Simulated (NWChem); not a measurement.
## NiF2: property calculation

NiF2, SMILES [F][Ni][F], computed with PBEOP/cc-pVDZ, RKS, sfX2C (NWChem 7.3.0).

The run did not end well. The geometry is that of the parent species in another charge or spin state. The geometry comes from this level: GFN2-xTB.

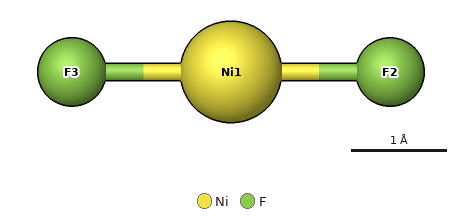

**Figure 1.** The structure (ball-and-stick view, seen at a tilt; atoms are numbered from 1 in the order of the input). Sticks mark near contacts.

Outcome

```tsv
quantity	value
outcome	stopped at the time limit
basis functions	71
hardware	1 thread of INTEL XEON PLATINUM @ 2.30GHz (Emerald Rapids), 24 GiB of memory available, shared host
wall time	2.7 min
peak memory	0.17 GiB
```

Diagnosis

The run was cut off by its time limit, so the output is incomplete.

Input
```
start sp
memory total 2200 mb

geometry noautosym nocenter noautoz
Ni   -0.000240   -0.000140   -0.000300
F    -0.016850   -0.020920    1.676500
F     0.017090    0.021060   -1.676210
end

basis spherical
Ni library cc-pVDZ
F library cc-pVDZ
end

relativistic
x2c on
end

dft
xc pbeop
grid fine
convergence energy 1e-07
maxiter 150
mulliken
noprint "final vectors analysis"
end

property
efieldgrad
octupole
efield
moldenfile
molden_norm janpa
end

task dft property
```

Run as:
```bash
nwchem sp.nw > sp.out
```

Log
```
Northwest Computational Chemistry Package (NWChem) 7.3.0
             --------------------------------------------------------

           Job information
           ---------------

    nwchem branch   = 7.3.0
    use scalapack   = T
    input           = sp.nw
    prefix          = sp.
    data base       = ./sp.db
    status          = startup
    nproc           =        1

           Memory information
           ------------------

    heap     =     72089598 doubles =      550.0 Mbytes
    stack    =     72089595 doubles =      550.0 Mbytes
    global   =    144179200 doubles =     1100.0 Mbytes (distinct from heap & stack)
    total    =    288358393 doubles =     2200.0 Mbytes
    verify   = yes
    hardfail = no

           Directory information
           ---------------------

  0 permanent = .
  0 scratch   = .

                                NWChem Input Module
                                -------------------

 Scaling coordinates for geometry "geometry" by  1.889725989
 (inverse scale =  0.529177249)

                             Geometry "geometry" -> ""
                             -------------------------

 Output coordinates in angstroms (scale by  1.889725989 to convert to a.u.)

  No.       Tag          Charge          X              Y              Z
 ---- ---------------- ---------- -------------- -------------- --------------
    1 Ni                  28.0000    -0.00024000    -0.00014000    -0.00030000
    2 F                    9.0000    -0.01685000    -0.02092000     1.67650000
    3 F                    9.0000     0.01709000     0.02106000    -1.67621000

      Atomic Mass
      -----------

      Ni                57.935300
      F                 18.998400

 Effective nuclear repulsion energy (a.u.)     171.8607801021

            Nuclear Dipole moment (a.u.)
            ----------------------------
        X                 Y               Z
 ---------------- ---------------- ----------------
    -0.0086171505    -0.0050266711    -0.0109415135

            XYZ format geometry
            -------------------
     3
 geometry
 Ni                   -0.00024000    -0.00014000    -0.00030000
 F                    -0.01685000    -0.02092000     1.67650000
 F                     0.01709000     0.02106000    -1.67621000

 ==============================================================================
                                internuclear distances
 ------------------------------------------------------------------------------
       center one      |      center two      | atomic units |  angstroms
 ------------------------------------------------------------------------------
    2 F                |   1 Ni               |     3.16909  |     1.67701
    3 F                |   1 Ni               |     3.16743  |     1.67613
 ------------------------------------------------------------------------------
                         number of included internuclear distances:          2
 ==============================================================================

 ==============================================================================
                                 internuclear angles
 ------------------------------------------------------------------------------
        center 1       |       center 2       |       center 3       |  degrees
 ------------------------------------------------------------------------------
    2 F                |   1 Ni               |   3 F                |   179.97
 ------------------------------------------------------------------------------
                            number of included internuclear angles:          1
 ==============================================================================

                      Basis "ao basis" -> "" (spherical)
                      -----
  [basis functions not shown]

 Summary of "ao basis" -> "" (spherical)
 ------------------------------------------------------------------------------
       Tag                 Description            Shells   Functions and Types
 ---------------- ------------------------------  ------  ---------------------
 Ni                         cc-pVDZ                 15       43   6s5p3d1f
 F                          cc-pVDZ                  6       14   3s2p1d

                              NWChem Property Module
                              ----------------------

  itol2e modified to match energy
  convergence criterion.

                                 NWChem DFT Module
                                 -----------------

 Summary of "ao basis" -> "ao basis" (spherical)
 ------------------------------------------------------------------------------
       Tag                 Description            Shells   Functions and Types
 ---------------- ------------------------------  ------  ---------------------
 Ni                         cc-pVDZ                 15       43   6s5p3d1f
 F                          cc-pVDZ                  6       14   3s2p1d

  Caching 1-el integrals
  itol2e modified to match energy
  convergence criterion.

            General Information
            -------------------
          SCF calculation type: DFT
          Wavefunction type:  closed shell.
          No. of atoms     :     3
          No. of electrons :    46
           Alpha electrons :    23
            Beta electrons :    23
          Charge           :     0
          Spin multiplicity:     1
          Use of symmetry is: off; symmetry adaption is: off
          Maximum number of iterations: 150
          AO basis - number of functions:    71
                     number of shells:    27
          Convergence on energy requested:  1.00D-07
          Convergence on density requested:  1.00D-05
          Convergence on gradient requested:  5.00D-04

              XC Information
              --------------
                        PBEOP Method XC Functional
          PerdewBurkeErnzerhof Exchange Functional  1.000
                    OP_PBE96 Correlation Potential  1.000

             Grid Information
             ----------------
          Grid used for XC integration:  fine
          Radial quadrature: Mura-Knowles
          Angular quadrature: Lebedev.
          Tag              B.-S. Rad. Rad. Pts. Rad. Cut. Ang. Pts.
          ---              ---------- --------- --------- ---------
          Ni                  1.35      140           9.0       974
          F                   0.50       70           8.0       590
          Grid pruning is: on
          Number of quadrature shells:   280
          Spatial weights used:  Erf1

          Convergence Information
          -----------------------
          Convergence aids based upon iterative change in
          total energy or number of iterations.
          Levelshifting, if invoked, occurs when the
          HOMO/LUMO gap drops below (HL_TOL):  1.00D-02
          DIIS, if invoked, will attempt to extrapolate
          using up to (NFOCK): 10 stored Fock matrices.

                    Damping( 0%)  Levelshifting(0.5)       DIIS
                  --------------- ------------------- ---------------
          dE  on:    start            ASAP                start
          dE off:    2 iters        150 iters           150 iters

      Screening Tolerance Information
      -------------------------------
          Density screening/tol_rho:  1.00D-11
          AO Gaussian exp screening on grid/accAOfunc:  16
          CD Gaussian exp screening on grid/accCDfunc:  20
          XC Gaussian exp screening on grid/accXCfunc:  20
          Schwarz screening/accCoul:  1.00D-08

 dft: using X2C

      Superposition of Atomic Density Guess
      -------------------------------------

 Sum of atomic energies:       -1705.59843423
 allocating g_x2c                   71
 calling calc_x2c_1e_scalar
 entering x2c_1e_scalar
 x2c_1e_scalar: nu, nc =                  174                   71
 x2c INFO: the operator will be calculated in an
  uncontracted auxiliary basis
 x2c_1e_scalar: T,V,S done
 x2c_1e_scalar: u2c mem done
 x2c_1e_scalar: u2c done
 x2c_1e_scalar: dens c2u start
 x2c_1e_scalar: dens c2u step1
 x2c_1e_scalar: dens c2u done
 g_densu, g_dens(1) =                  -998                 -993
 x2c_1e_scalar: debug S:
 x2c_1e_scalar: tr(P * S) :    0.4600000E+02
 x2c_1e_scalar: debug T:
 x2c_1e_scalar: tr(P * T) :    0.1705887E+04
 x2c_1e_scalar: debug V:
 x2c_1e_scalar: tr(P * V) :   -0.4420388E+04
 x2c_1e_scalar: 1e energy :   -0.2714501E+04
 x2c_1e_scalar: calculating analytic p.Vp integrals
 x2c_1e_scalar: skipping numerical W integrals
 calling ga_pdsygv replacement sequence of routines
 calling ga_solve
 info from ga_solve:                    4
 largest element in A'X'-B':    1.7763568394002505E-014
 x2c_1e_scalar: u2c trafo of result
 leaving x2c_1e_scalar

      Superposition of Atomic Density Guess
      -------------------------------------

 Sum of atomic energies:       -1705.59843423

      Non-variational initial energy
      ------------------------------

 Total energy =   -1704.913859
 1-e energy   =   -2714.500626
 2-e energy   =     837.725987
 HOMO         =      -0.462480
 LUMO         =      -0.431745

   Time after variat. SCF:     26.4

     ---------------------------------------------
      Total Density - Mulliken Population Analysis
     ---------------------------------------------

    Atom       Charge   Shell Charges
 -----------   ------   -------------------------------------------------------
    1 Ni  28    26.87   2.00  2.00  2.00  0.08  0.03  0.01  6.00  6.00  0.01  0.11  0.03  8.41  0.03  0.15  0.00
    2 F    9     9.57   2.00  0.92  1.03  3.49  2.13  0.00
    3 F    9     9.56   2.00  0.92  1.03  3.49  2.13  0.00
   Time prior to 1st pass:     26.4

 Grid_pts file          = ./sp.gridpts.0
 Record size in doubles =  12289        No. of grid_pts per rec  =   3070
 Max. records in memory =     99        Max. recs in file   = *********

           Memory utilization after 1st SCF pass:
           Heap Space remaining (MW):       37.31            37307990
          Stack Space remaining (MW):       72.09            72089084

   convergence    iter        energy       DeltaE   RMS-Dens  Diis-err    time
 ---------------- ----- ----------------- --------- --------- ---------  ------
 d= 0,ls=0.0,diis     1  -1717.6549369739 -1.89D+03  3.74D-02  1.99D+00    45.7
 d= 0,ls=0.5,diis     2  -1717.0414457707  6.13D-01  8.63D-03  7.71D+00    65.0
 d= 0,ls=0.5,diis     3  -1717.6155765130 -5.74D-01  7.48D-03  1.27D+00    84.3
 d= 0,ls=0.5,diis     4  -1717.7233088086 -1.08D-01  3.28D-03  3.06D-01   103.7
 d= 0,ls=0.5,diis     5  -1717.7502774723 -2.70D-02  1.34D-03  2.53D-02   122.9
  Resetting Diis
 d= 0,ls=0.5,diis     6  -1717.7546464673 -4.37D-03  7.12D-04  2.67D-03   142.2
```
